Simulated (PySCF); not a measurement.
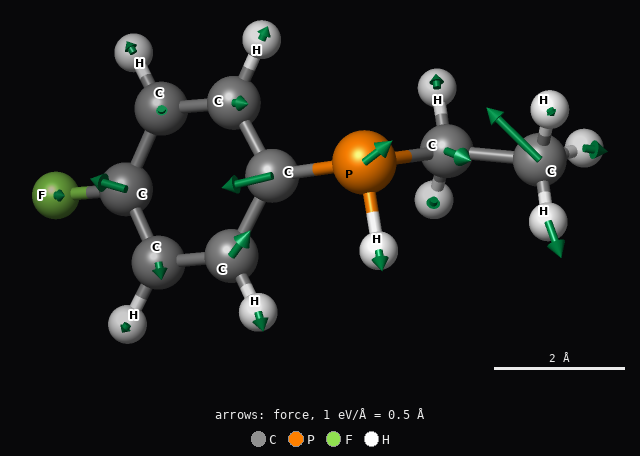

Starting geometry of C$_{8}$H$_{10}$FP with the computed forces as green arrows. Style: ball-and-stick. Shown at a tilt.

The start comes from GFN2-xTB. Its atoms were then displaced at random by about 0.01 Å.

All numbers below come from PBE0-D3(BJ)/def2-SVP geometry optimisation, gas phase (PySCF 2.14.0, density-fitted response routines). 

Is this structure relaxed? If not, where do the atoms go?

It isn't relaxed: the largest force vector, on a C atom, is 2.33 eV/Å. The final displacements have little in common with the starting forces (cosine between the two patterns 0.04). An H atom moves most after the best rigid fit: 0.44 Å. By element the largest moves are H 0.44 Å, C 0.25 Å, P 0.24 Å, F 0.08 Å. Near-neighbour distances that change, for instance: C–P 1.778 → 1.838 Å, C–H 1.066 → 1.102 Å, H–P 1.399 → 1.430 Å, C–C 1.549 → 1.521 Å. Bond angles that change, for instance: H–C–H 112.9° → 107.4°, C–C–H 107.8° → 111.1°, C–C–H 108.7° → 111.5°. Among other motions, torsion angles change about C–P by about 25°. Over 11 geometry steps the energy falls by 0.194 eV. The run took 2.6 min on 1 thread of Intel(R) Xeon(R) 6975P-C, with other jobs on the host.
